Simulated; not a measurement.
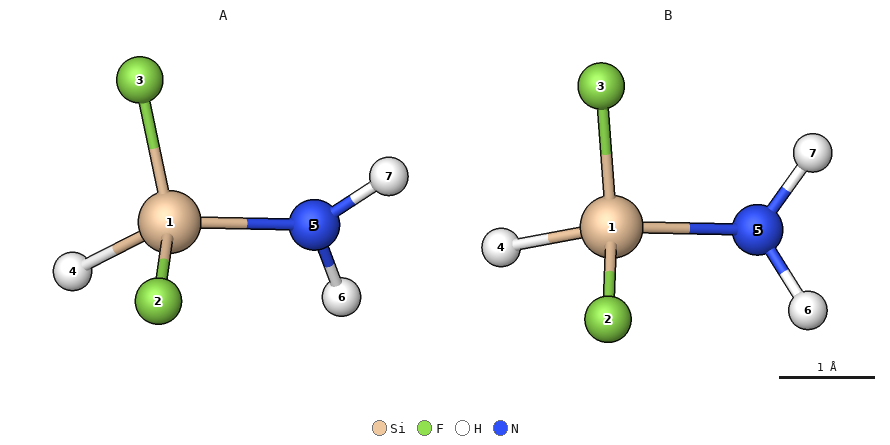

Two geometries of SiNH3F2, drawn at one scale. One is the start of a relaxation, the other its converged end. A ball-and-stick model, seen at a tilt.

Level of theory: RKS PBE0-D4/def2-TZVP. Settings: force threshold 0.005 eV/Å; at most 200 steps.

Q: Which of the two is the end point?

A: Structure A is the relaxed one. It is one of the separated products of a reaction. After 13 accepted moves (15 points after the start) the energy has fallen by 10.6 kJ/mol. The largest force component goes from 1.4 to 0.00079 eV/Å. The line search rejected the trial steps at points 4, 7 of the run, counted from 0. H6 moves most after the best rigid fit: 0.67 Å. By element the largest moves are H 0.67 Å, F 0.25 Å, N 0.15 Å, Si 0.08 Å. Some distances before and after: Si1–N5 1.733 → 1.684 Å, Si1–F2 1.583 → 1.591 Å, Si1–H4 1.462 → 1.470 Å, N5–H6 1.013 → 1.006 Å. Bond angles that change, for instance: Si1–N5–H7 114.4° → 122.6°, Si1–N5–H6 113.9° → 121.4°, H4–Si1–N5 115.5° → 110.9°.

The PBE0-D4/def2-TZVP relaxation behind this (7 atoms in its input) needed 29 s on 4 threads of AMD EPYC 7R13. The command was `dft run in.yaml --threads 4 --pin off --events-out ev --progress --plain --max-ram 66560MiB --backend cpu`. The host was shared, so the time is rough. The program was a development build.
